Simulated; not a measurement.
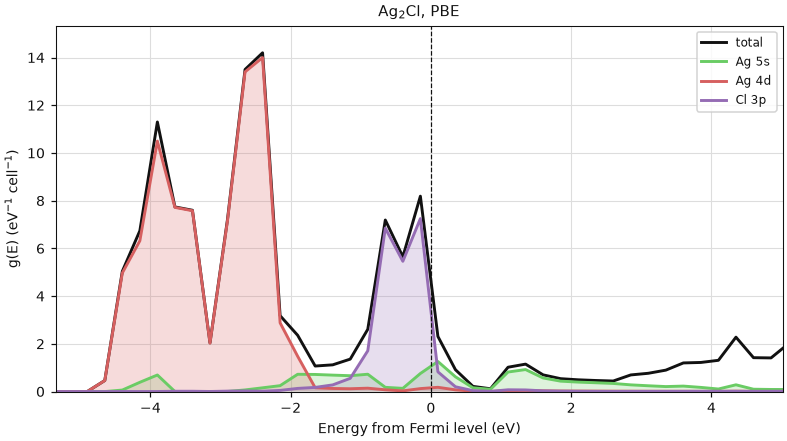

Density of states. Energies are counted from the Fermi level. The partial curves are projected on Löwdin-orthogonalised atomic shells; they sum to less than the total at higher energies, where shells without a projector contribute.

The material is Ag₂Cl, space group P6/mmm (No. 191), 3 atoms in the cell.

Method: DFT with PBE, PAW plane waves, no spin polarisation, 8×8×5 k mesh, 420 eV cutoff, Fermi-Dirac smearing of 0.1 eV.

> Metal or insulator, and how many states lie at the Fermi level?

It is a metal. The density of states at the Fermi level isn't well fixed here: it changes fast, and within 0.3 eV it runs from 1.2 to 8.2 per eV and cell.

> Where is the centre of the Ag 4d band?

Over the range shown, the centre of the Ag 4d weight lies 3.1 eV below the Fermi level, and the shell is essentially full.

> Where is the tallest peak in the window, and which states make it?

The tallest peak in the window is at −2.4 eV; by projected weight it is Ag 4d almost alone.

The structure was built from a prototype or by substitution, so it need not be a known phase. The electron count is odd and the run has no spin polarisation, so a magnetic state may lie lower.

The run behind this (3 atoms in its input) took 24 s on one thread (processor not recorded). The program was a development build.
